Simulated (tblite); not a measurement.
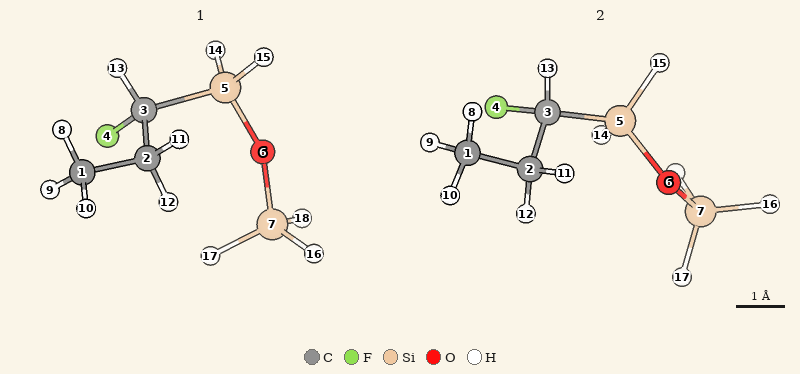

Two geometries of C$_{3}$H$_{11}$FOSi$_{2}$, drawn at one scale. One is the start of a relaxation, the other its converged end. Style: ball-and-stick. Shown from a free direction.

Computed with GFN2-xTB geometry optimisation, gas phase in tblite 0.8.0. 

Q: Which geometry has the lower energy?

A: Structure 1 is the relaxed one. The energy falls by 32.2 kcal/mol in 190 geometry steps. The largest move after the best rigid fit is that of H16, 1.92 Å. Largest moves by element: H 1.92 Å, O 1.10 Å, F 0.76 Å, Si 0.71 Å, C 0.52 Å. Near-neighbour distances that change, for instance: Si5–Si7 2.745 → 3.180 Å, O6–Si7 1.735 → 1.630 Å, C3–Si5 1.823 → 1.921 Å, Si5–O6 1.709 → 1.612 Å. Bond angles that change, for instance: Si5–O6–Si7 105.7° → 157.6°, O6–Si7–H16 112.2° → 103.9°, H14–Si5–H15 107.8° → 115.5°. Among other motions, groups turn about Si5–O6 by about 110°, O6–Si7 by about 105°, C3–Si5 by about 70°. Cost: 2.4 s on 1 thread of Arm Neoverse N1 (shared host).
